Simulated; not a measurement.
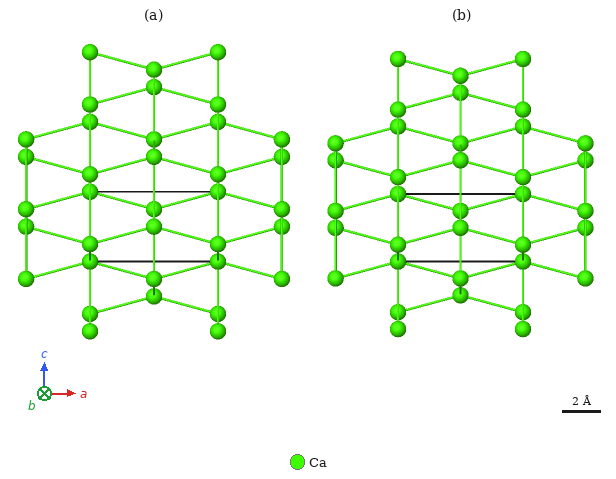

The structure of crystalline Ca (built on the beta-tin_141 type) before (left) and after (right) a relaxation, at one scale.

Style: ball-and-stick. Shown: the conventional cell (2 times the calculation's cell), repeated 1 × 1 × 2 with one cell outlined, along the b axis. Lengths and directions refer to the drawn axes.

Case: beta-tin type (I4_1/amd, No. 141).

Method: DFT PBEsol, scalar-relativistic, plane waves, PAW. Set-up: plane-wave cutoff 420 eV; k-point mesh 16 × 16 × 16; occupations gaussian; smearing width 0.1 eV; no spin polarisation; cell and atoms relaxed; force threshold 0.01 eV/Å; at most 80 steps.

What changed between the two?

Answer. The energy falls by 23.0 meV per cell of the calculation in 3 accepted moves (4 points after the start). All forces vanish by symmetry, so only the cell relaxes. Pressure: −0.97 GPa at the start and 0.00 GPa at the end. At 1 point the geometry stayed and the basis and grid were re-selected for the new cell (energy shift of less than 0.05 meV per cell of the calculation at most each time). No atom moves by more than 0.005 Å relative to the cell. The drawn cell changes as follows: a = b 6.885 → 6.724 Å (−2.3 %), c 3.756 → 3.634 Å (−3.3 %); the volume changes by −7.7 %. Some distances before and after: Ca–Ca 3.756 → 3.634 Å, Ca–Ca 3.568 → 3.483 Å. The space group stays I4_1/amd (No. 141). The run took of the order of 120 core-seconds on a shared host.
